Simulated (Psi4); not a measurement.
## CH3ClNNaO: interaction calculation (part 1 of 2)

System: CH3ClNNaO.
Method: HF/def2-TZVP, RHF (Psi4 1.11).

The geometry comes from this level: GFN2-xTB.

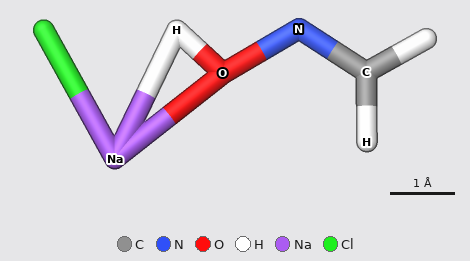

The input geometry (stick view, seen on its broad side). Sticks mark near contacts. Bond lengths as drawn: Cl–Na 2.31 Å, C–H 1.07 to 1.09 Å, C–N 1.25 Å, H–Na 2.24 Å, H–O 0.99 Å, Na–O 2.16 Å and N–O 1.38 Å.

### The input (job.dat)
```
memory 1.6 GB

molecule {
  0 1
  C     -1.257150     1.251300     0.195910
  N     -0.732380     0.207250     0.646980
  O      0.332590    -0.297800    -0.066550
  H     -2.090420     1.662860     0.735950
  H     -0.913200     1.757490    -0.709630
  H      0.629460    -1.114930     0.412010
  --
  0 1
  Na     1.944450    -0.885300    -1.385520
  Cl     2.086660    -2.580860     0.170860
  symmetry c1
  no_reorient
  no_com
}

set {
  reference rhf
}

e_tot, wfn = energy('scf/def2-TZVP', bsse_type='cp', return_wfn=True)
```

Launched with:
```bash
psi4 -i job.dat -o job.out -n 1
```

### Log
```
Psi4 1.11 release

  //>>>>>>>>>>>>>>>>>>>>>>>>>>>>>>>>>>>//
  //   ManyBody Setup: N-Body Levels 2 //
  //<<<<<<<<<<<<<<<<<<<<<<<<<<<<<<<<<<<//

    Model chemistry "(auto)" (§A):          3
        Number of 1-body computations:      2 (nocp: 0, cp: 2, vmfc_compute: 0)
        Number of 2-body computations:      1 (nocp: 0, cp: 1, vmfc_compute: 0)

    -----------------------------------------------------------------------
                               Psi4 1.11 release

    h
    h
    h

    -----------------------------------------------------------------------

    Memory:     1.5 GiB
    Threads:    1
                ecpint, einsums, f̶o̶r̶t̶e̶, gauxc, gcp, g̶d̶m̶a̶, geometric, g̶p̶u̶_̶d̶f̶c̶c̶,
                i̶n̶t̶e̶g̶r̶a̶t̶o̶r̶x̶x̶, i̶p̶i̶, libefp, m̶d̶i̶, m̶p̶2̶d̶, m̶r̶c̶c̶, ooo,
                o̶p̶e̶n̶f̶e̶r̶m̶i̶o̶n̶p̶s̶i̶4̶, pcmsolver, p̶s̶i̶4̶f̶o̶c̶k̶c̶i̶, p̶s̶i̶x̶a̶s̶,
                p̶y̶e̶i̶n̶s̶u̶m̶s̶, r̶e̶s̶p̶, s̶i̶m̶i̶n̶t̶, s̶n̶s̶m̶p̶2̶,
                v̶2̶r̶d̶m̶_̶c̶a̶s̶s̶c̶f̶

   => Loading Basis Set <=

    Name: DEF2-TZVP
    Role: ORBITAL
    Keyword: BASIS

         ---------------------------------------------------------
                                   SCF
                              RHF Reference
                        1 Threads,   1525 MiB Core
         ---------------------------------------------------------

  ==> Geometry <==

    Molecular point group: c1
    Full point group: C1

    Geometry (in Bohr), charge = 0, multiplicity = 1:

       Center              X                  Y                   Z               Mass
    ------------   -----------------  -----------------  -----------------  -----------------
      Gh(C)          -2.375669198619     2.364614300785     0.370216245238    12.000000000000
      Gh(N)          -1.383997619763     0.391645739501     1.222615008649    14.003074004430
      Gh(O)           0.628504012066    -0.562760440161    -0.125761273649    15.994914619570
      Gh(H)          -3.950321287180     3.142349984979     1.390743942031     1.007825032230
      Gh(H)          -1.725697897768     3.321174768231    -1.341006350409     1.007825032230
      Gh(H)           1.189507006931    -2.106912349057     0.778586060950     1.007825032230
         NA           3.674477964647    -1.672974538868    -2.618253341344    22.989769282000
         CL           3.943215916948    -4.877118568149     0.322878605796    34.968852682000

  Running in c1 symmetry.

  Rotational constants: A =      0.25439  B =      0.03131  C =      0.02788 [cm^-1]
  Rotational constants: A =   7626.43326  B =    938.53033  C =    835.69596 [MHz]
  Nuclear repulsion =   42.913147984465390

  Charge       = 0
  Multiplicity = 1
  Electrons    = 28
  Nalpha       = 14
  Nbeta        = 14

  ==> Algorithm <==

  SCF Algorithm Type is DF.
  DIIS enabled.
  MOM disabled.
  Fractional occupation disabled.
  Guess Type is SAD.
  Energy threshold   = 1.00e-06
  Density threshold  = 1.00e-06
  Integral threshold = 1.00e-12

  ==> Primary Basis <==

  Basis Set: DEF2-TZVP
    Blend: DEF2-TZVP
    Number of shells: 70
    Number of basis functions: 180
    Number of Cartesian functions: 203
    Spherical Harmonics?: true
    Max angular momentum: 3

   => Loading Basis Set <=

    Name: (DEF2-TZVP AUX)
    Role: JKFIT
    Keyword: DF_BASIS_SCF

  ==> Integral Setup <==

  DFHelper Memory: AOs need 0.124 GiB; user supplied 1.118 GiB.
  SCF_SUBTYPE=INCORE selected. In-core MEM_DF algorithm will be used.
  Using in-core AOs.

  ==> MemDFJK: Density-Fitted J/K Matrices <==

    J tasked:                   Yes
    K tasked:                   Yes
    wK tasked:                   No
    Memory [MiB]:              1144
    Algorithm:                 Core
    Schwarz Cutoff:           1E-12
    Mask sparsity (%):       8.6235
    Fitting Condition:        1E-10

   => Auxiliary Basis Set <=

  Basis Set: (DEF2-TZVP AUX)
    Blend: DEF2-UNIVERSAL-JKFIT
    Number of shells: 165
    Number of basis functions: 523
    Number of Cartesian functions: 627
    Spherical Harmonics?: true
    Max angular momentum: 4

  Minimum eigenvalue in the overlap matrix is 6.0054443539E-04.
  Reciprocal condition number of the overlap matrix is 8.5036254747E-05.
    Using symmetric orthogonalization.

  ==> Pre-Iterations <==

  SCF Guess: Superposition of Atomic Densities via on-the-fly atomic UHF (no occupation information).

   -------------------------
    Irrep   Nso     Nmo
   -------------------------
     A        180     180
   -------------------------
    Total     180     180
   -------------------------

  ==> Iterations <==

                           Total Energy        Delta E     RMS |[F,P]|

   @DF-RHF iter SAD:  -620.95279331512995   -6.20953e+02   0.00000e+00
   @DF-RHF iter   1:  -621.39015410462616   -4.37361e-01   1.73232e-03 ADIIS/DIIS
   @DF-RHF iter   2:  -621.43292066715162   -4.27666e-02   8.06088e-04 ADIIS/DIIS
   @DF-RHF iter   3:  -621.43901554437844   -6.09488e-03   5.31366e-05 DIIS
   @DF-RHF iter   4:  -621.43908208396499   -6.65396e-05   1.20824e-05 DIIS
   @DF-RHF iter   5:  -621.43908970534392   -7.62138e-06   3.47747e-06 DIIS
   @DF-RHF iter   6:  -621.43909033883563   -6.33492e-07   1.03807e-06 DIIS
   @DF-RHF iter   7:  -621.43909041583083   -7.69952e-08   2.27887e-07 DIIS
  Energy and wave function converged.

  ==> Post-Iterations <==

    Orbital Energies [Eh]
    ---------------------

    Doubly Occupied:

       1A   -104.700086     2A    -40.495054     3A    -10.428798
       4A     -7.895291     5A     -7.895015     6A     -7.895010
       7A     -2.817758     8A     -1.541078     9A     -1.540318
      10A     -1.540317    11A     -0.943802    12A     -0.371875
      13A     -0.355015    14A     -0.354909

    Virtual:

      15A     -0.015188    16A      0.043604    17A      0.048539
      18A      0.078647    19A      0.095537    20A      0.122122
      21A      0.174684    22A      0.178929    23A      0.205954
      24A      0.217048    25A      0.219883    26A      0.244941
      27A      0.276676    28A      0.277496    29A      0.293985
      30A      0.308134    31A      0.309767    32A      0.359834
      33A      0.400404    34A      0.412464    35A      0.416633
      36A      0.444751    37A      0.501318    38A      0.527026
      39A      0.583575    40A      0.590748    41A      0.615209
      42A      0.625873    43A      0.639963    44A      0.659079
      45A      0.691461    46A      0.723347    47A      0.751542
      48A      0.800996    49A      0.810326    50A      0.827258
      51A      0.833868    52A      0.906451    53A      0.929021
      54A      0.942459    55A      1.067395    56A      1.073184
      57A      1.090945    58A      1.181002    59A      1.192355
      60A      1.203283    61A      1.211791    62A      1.224575
      63A      1.227276    64A      1.238134    65A      1.271249
      66A      1.342088    67A      1.358333    68A      1.398017
      69A      1.440298    70A      1.471534    71A      1.479020
      72A      1.482150    73A      1.540281    74A      1.606242
      75A      1.732369    76A      1.749019    77A      1.811832
      78A      1.863480    79A      1.879371    80A      1.971331
      81A      1.976609    82A      2.026687    83A      2.112791
      84A      2.164938    85A      2.243108    86A      2.261228
      87A      2.273208    88A      2.282915    89A      2.365833
      90A      2.381833    91A      2.422390    92A      2.424574
      93A      2.509508    94A      2.515727    95A      2.522066
      96A      2.536981    97A      2.537739    98A      2.550716
      99A      2.620959   100A      2.655919   101A      2.686279
     102A      2.697595   103A      2.731849   104A      2.755796
     105A      2.788779   106A      2.851215   107A      2.874255
     108A      2.905689   109A      2.965584   110A      3.121183
     111A      3.162480   112A      3.267172   113A      3.348922
     114A      3.386635   115A      3.475761   116A      3.565717
     117A      3.694433   118A      3.873885   119A      3.978324
     120A      4.162158   121A      4.177287   122A      4.219829
     123A      4.269888   124A      4.289912   125A      4.359514
     126A      4.478449   127A      4.478648   128A      4.601256
     129A      4.647486   130A      4.744596   131A      4.950826
     132A      5.113940   133A      5.120576   134A      5.166823
     135A      5.384693   136A      5.443278   137A      5.693749
     138A      5.815960   139A      6.073017   140A      6.162518
     141A      6.174428   142A      6.185062   143A      6.212936
     144A      6.318800   145A      6.347521   146A      6.349858
     147A      6.574824   148A      6.620735   149A      6.760209
     150A      6.774747   151A      6.906970   152A      6.993934
     153A      7.015511   154A      7.130164   155A      7.216013
     156A      7.466281   157A      7.490451   158A      7.629257
     159A      7.925477   160A      8.034563   161A      8.319913
     162A      8.878941   163A      9.098875   164A      9.403261
     165A      9.466733   166A      9.674075   167A      9.838101
     168A     10.001122   169A     10.122172   170A     10.739175
     171A     11.552308   172A     11.607058   173A     11.647551
     174A     11.703660   175A     14.294339   176A     19.270139
     177A     25.878683   178A     66.064646   179A     93.689023
     180A    126.657278

    Final Occupation by Irrep:
              A
    DOCC [    14 ]
    NA   [    14 ]
    NB   [    14 ]

  @DF-RHF Final Energy:  -621.43909041583083

   => Energetics <=

    Nuclear Repulsion Energy =             42.9131479844653896
    One-Electron Energy =                -951.1558381744919188
    Two-Electron Energy =                 286.8035997741957885
    Total Energy =                       -621.4390904158308331

Computation Completed

Properties will be evaluated at   0.000000,   0.000000,   0.000000 [a0]

Properties computed using the SCF density matrix

 Multipole Moments:

 ------------------------------------------------------------------------------------
     Multipole            Electronic (a.u.)      Nuclear  (a.u.)        Total (a.u.)
 ------------------------------------------------------------------------------------

 L = 1.  Multiply by 2.5417464519 to convert [e a0] to [Debye]
 Dipole X            :       -107.6665307          107.4539282           -0.2126025
 Dipole Y            :        103.9055578         -101.3137356            2.5918222
 Dipole Z            :         20.9271437          -23.3118505           -2.3847068
 Magnitude           :                                                    3.5283946

 ------------------------------------------------------------------------------------

	total time  =          3 seconds =       0.05 minutes

    Psi4 run time: 0:00:02.61

    -----------------------------------------------------------------------
                               Psi4 1.11 release

    h
    h
    h

    -----------------------------------------------------------------------
```

Time and hardware: the Psi4 run behind this (8 atoms in its input) took 10 s on one thread of AMD EPYC 7B13 (Zen 3). The host was shared with other jobs, which can slow a run.
